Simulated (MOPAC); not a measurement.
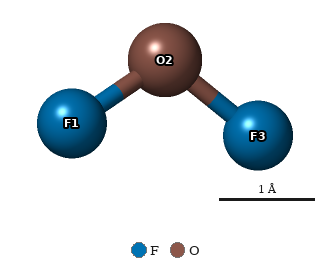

Fig. 1: The structure as given in the input (ball-and-stick view, seen at a tilt; atoms are numbered from 1 in the order of the input). Bond lengths as drawn: F–O 1.28 Å.

OF2 (charge +1): single-point calculation

The run: single-point calculation of OF2 (oxygen difluoride), charge +1, multiplicity 2. Method and program: MNDO, unrestricted (MOPAC 23.2.5).

The geometry was optimised with MNDO.

### Input file (run.mop)
```
MNDO DOUBLET CHARGE=1 DISP 1SCF AUX(PRECISION=9) THREADS=1


F      0.910531 +1    -0.304882 +1     0.487763 +1
O      0.004955 +1     0.490270 +1     0.052784 +1
F     -0.915306 +1    -0.195020 +1    -0.517190 +1
```

Machine: 1 thread of Arm Neoverse V1, 24 GiB of memory available, shared host.

Command:
```bash
mopac run.mop
```

### What the program printed
```
MOPAC v23.2.5
MNDO CALCULATION RESULTS

 *  MNDO       - The MNDO Hamiltonian to be used
 *  DOUBLET    - SPIN STATE DEFINED AS A DOUBLET
 *
 *
 *
 *                 CHARGE ON SYSTEM = +1
 *
 *
 *
 *  1SCF       - DO 1 SCF AND THEN STOP
 *  THREADS=1  - MULTI-THREADING NOT USED
 *  AUX        - OUTPUT AUXILIARY INFORMATION
 *  DISP       - PRINT DISPERSION AND HYDROGEN BOND ENERGIES
MNDO DOUBLET CHARGE=1 DISP 1SCF AUX(PRECISION=9) THREADS=1

   ATOM   CHEMICAL          X               Y               Z
  NUMBER   SYMBOL      (ANGSTROMS)     (ANGSTROMS)     (ANGSTROMS)

     1       F          0.91053100  *  -0.30488200  *   0.48776300  *
     2       O          0.00495500  *   0.49027000  *   0.05278400  *
     3       F         -0.91530600  *  -0.19502000  *  -0.51719000  *

          CARTESIAN COORDINATES

    NO.       ATOM           X           Y           Z

     1         F          0.9105     -0.3049      0.4878
     2         O          0.0050      0.4903      0.0528
     3         F         -0.9153     -0.1950     -0.5172

           Empirical Formula: O F2  =     3 atoms

      MOLECULAR POINT GROUP   :   C2v

 DOUBLET STATE CALCULATION

          UHF CALCULATION, NO. OF ALPHA ELECTRONS =   10
                           NO. OF BETA  ELECTRONS =    9

 -------------------------------------------------------------------------------
 MNDO DOUBLET CHARGE=1 DISP 1SCF AUX(PRECISION=9) THREADS=1

     1SCF WAS SPECIFIED, SO BFGS WAS NOT USED
     SCF FIELD WAS ACHIEVED

                              MNDO CALCULATION

          FINAL HEAT OF FORMATION =        325.84499 KCAL/MOL =    1363.33545 KJ/MOL

          TOTAL ENERGY            =     -29086.89416 KCAL/MOL = ELECTRONIC ENERGY + CORE-CORE REPULSION
          ENERGY OF ATOMS         =      29412.73915 KCAL/MOL
                              SUM =        325.84499 KCAL/MOL
          DISPERSION ENERGY       =          0.00000 KCAL/MOL
                              SUM =        325.84499 KCAL/MOL = FINAL HEAT OF FORMATION

          TOTAL ENERGY            =      -1261.32711 EV
          ELECTRONIC ENERGY       =      -2372.75628 EV
          CORE-CORE REPULSION     =       1111.42917 EV
          COSMO AREA              =         63.39 SQUARE ANGSTROMS
          COSMO VOLUME            =         44.21 CUBIC ANGSTROMS

          IONIZATION POTENTIAL    =         24.538986 EV
          ALPHA SOMO LUMO (EV)    =        -24.539 -9.548
          BETA  SOMO LUMO (EV)    =        -25.196-13.124
          NO. OF ALPHA ELECTRONS  =         10
          NO. OF BETA  ELECTRONS  =          9
          MOLECULAR WEIGHT        =         53.9962         POINT GROUP:  C2v

          MOLECULAR DIMENSIONS (Angstroms)

            Atom       Atom       Distance
            F     3    F     1     2.08703
            O     2    F     1     0.74333
            F     1    F     3     0.00000

          SCF CALCULATIONS        =          1

          WALL-CLOCK TIME         =      0.008 SECONDS
          COMPUTATION TIME        =      0.007 SECONDS

   ATOM   CHEMICAL          X               Y               Z
  NUMBER   SYMBOL      (ANGSTROMS)     (ANGSTROMS)     (ANGSTROMS)

     1       F          0.91053100  *  -0.30488200  *   0.48776300  *
     2       O          0.00495500  *   0.49027000  *   0.05278400  *
     3       F         -0.91530600  *  -0.19502000  *  -0.51719000  *

                             CARTESIAN COORDINATES

   1    F        0.910531000    -0.304882000     0.487763000
   2    O        0.004955000     0.490270000     0.052784000
   3    F       -0.915306000    -0.195020000    -0.517190000

           Empirical Formula: O F2  =     3 atoms

      MOLECULAR POINT GROUP   :   C2v

          ALPHA EIGENVALUES
 -62.26455 -54.37984 -43.38640 -31.85613 -30.26054 -30.09876 -26.81815 -26.12924
 -25.82398 -24.53899  -9.54768  -7.56131

           BETA EIGENVALUES
 -60.91266 -53.78245 -41.58508 -31.59075 -29.70247 -28.04831 -26.01797 -25.58637
 -25.19647 -13.12370  -9.00102  -7.10330

              NET ATOMIC CHARGES AND DIPOLE CONTRIBUTIONS

  ATOM NO.   TYPE          CHARGE      No. of ELECS.   s-Pop       p-Pop
    1          F           0.167952        6.8320     1.96081     4.87124
    2          O           0.664048        5.3360     1.90632     3.42963
    3          F           0.167999        6.8320     1.96080     4.87120
 DIPOLE           X         Y         Z       TOTAL
 POINT-CHG.     0.013     1.307     0.119     1.313
 HYBRID        -0.002    -0.200    -0.018     0.201
 SUM            0.011     1.107     0.101     1.112

          ATOMIC ORBITAL ELECTRON POPULATIONS

     Atom    s        px        py        pz
    1  F   1.96081   1.45796   1.65243   1.76085
    2  O   1.90632   1.03520   1.16763   1.22679
    3  F   1.96080   1.44324   1.74143   1.68653

                    (SZ)    =    0.500000
                    (S**2)  =    0.751577

          ATOMIC ORBITAL SPIN POPULATIONS

    Atom   Total    s     px     py     pz
         Atomic
    1  F  0.1350  0.003  0.023 -0.006  0.115
    2  O  0.7300  0.009  0.177  0.015  0.528
    3  F  0.1351  0.003  0.023 -0.004  0.113

 *                    *
 * JOB ENDED NORMALLY *
 *                    *

 TOTAL JOB TIME:             0.02 SECONDS

 == MOPAC DONE ==
```

### Key numbers

- outcome: converged
- total energy: −46.352916 hartree
- dispersion energy: 0.000000 hartree
- heat of formation: 325.84 kcal/mol
- basis functions: 12
- ⟨S²⟩: 0.752
- peak memory: 0.072 GiB

### Notes

MOPAC's energies along a path are heats of formation.
